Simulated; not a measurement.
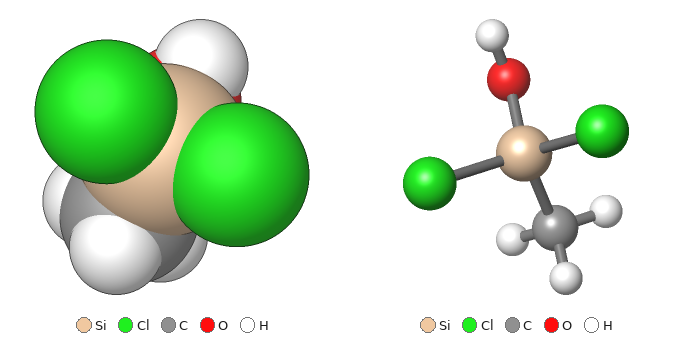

Two views of one molecule.

Question: Count the atoms of each element.

Answer: CH₄Cl₂OSi, 9 atoms: 1 carbon, 4 hydrogen, 2 chlorine, 1 oxygen and 1 silicon.

Question: How many bonds of each kind are drawn?

Answer: 3 C–H, 2 Cl–Si, 1 O–Si, 1 C–Si, 1 O–H. Sticks follow a distance rule.

Question: How many atoms are distinct by symmetry?

Answer: 7: 1 Si, 2 Cl, 1 C, 1 O, 2 H, 1 H, 1 H.

Question: What is the point group of this geometry?

Answer: Cs.

The parts below concern this one geometry. Atoms keep their numbers from picture to picture. The geometry was computed by an optimisation with PBE0-D4/def2-TZVP.

Geometry

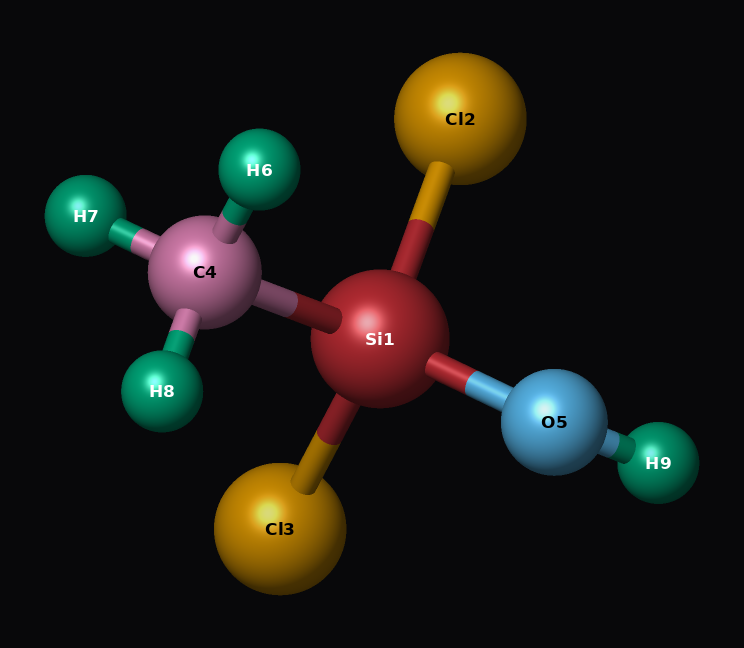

Atoms carry their numbers in the input.

List the bonds and their lengths.

```
   bond  length (Å)
Si1–Cl2       2.051
Si1–Cl3       2.051
 Si1–C4       1.837
 Si1–O5       1.626
  C4–H6       1.092
  C4–H7       1.091
  C4–H8       1.092
  O5–H9       0.959
```

Electronic properties

Properties computed with RKS PBE-D4/def2-TZVPP.

Question: Give the dispersion correction at this level.

Answer: −25.2 kJ/mol.

Dipole moment

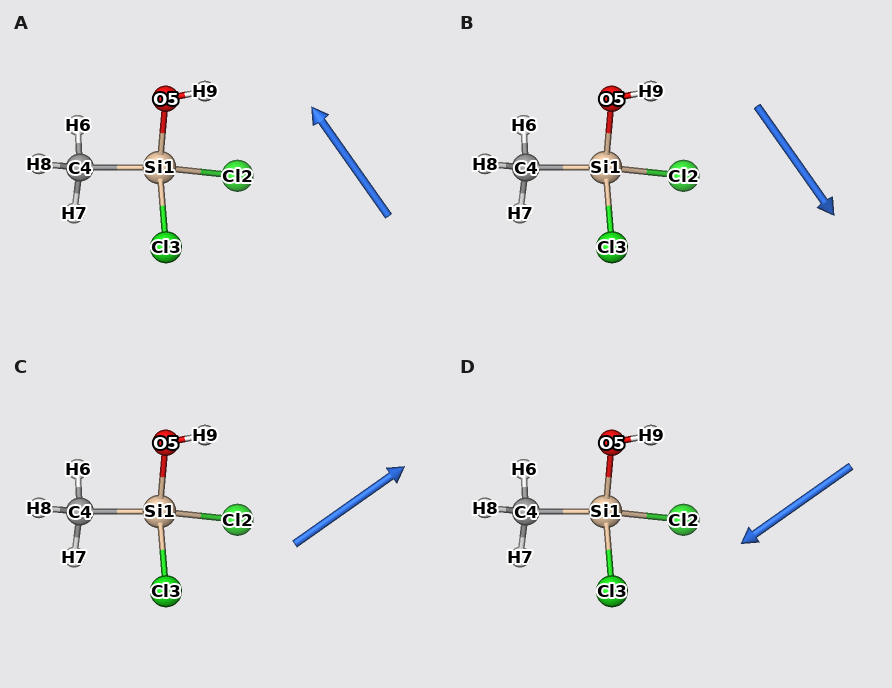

The same molecule four times, each with an arrow. Level of theory: RKS PBE0-D4/def2-TZVP.

Question: Which arrow points along the dipole moment, from the negative to the positive end?

Answer: A. The dipole moment is 1.02 D; it points from the side of Cl2, Cl3 to the side of H6, H8 (the outermost atoms at the two ends).

Vibrations

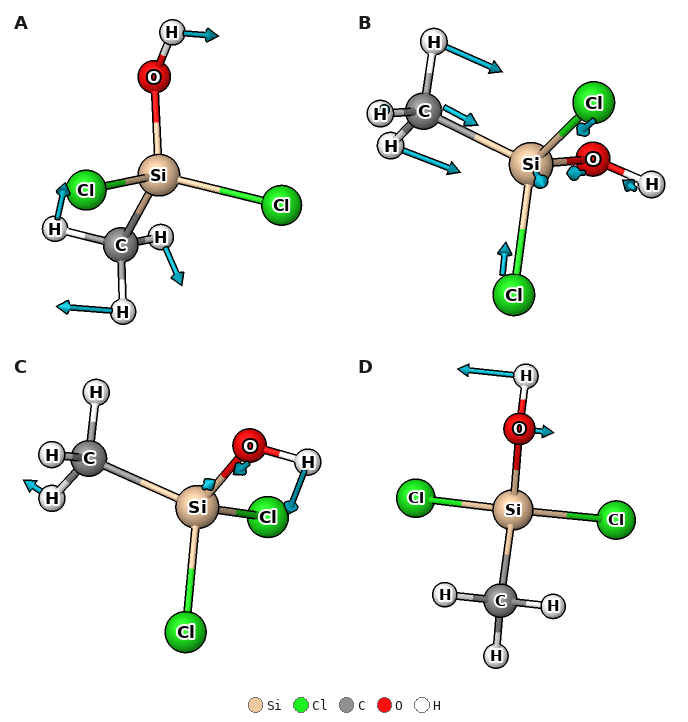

4 normal modes of one molecule or complex, as arrows. Harmonic vibrations computed with RKS PBE0-D4/def2-TZVP at a stationary point of the same level.

Question: Match the panels to the wavenumbers 142 cm⁻¹, 302 cm⁻¹, 481 cm⁻¹, 960 cm⁻¹.

Answer: A: 142 cm⁻¹, a torsion or out-of-plane motion in which bond lengths and bond angles hardly change
B: 481 cm⁻¹, in-phase stretching of 2 Cl–Si bonds
C: 960 cm⁻¹
D: 302 cm⁻¹

Wall time of the runs with 9 atoms in the input: PBE-D4/def2-TZVPP, 1.7 s on 4 threads; PBE0-D4/def2-TZVP relaxation, 17 s on one NVIDIA H100 GPU, with 4 threads; PBE0-D4/def2-TZVP vibrational analysis, 98 s on one NVIDIA H100 GPU, with 4 threads. They ran on 4 threads of AMD EPYC 7R13, plus one NVIDIA H100 GPU for 2 of the runs. Launch command of the longest: `dft run in.yaml --threads 4 --pin off --events-out ev --progress --plain --max-ram 66560MiB --backend cuda --devices 0, --max-vram 37GiB`. Each time covers all that its run computed. The hosts and some GPUs were shared, so the times are rough. The program was a development build.
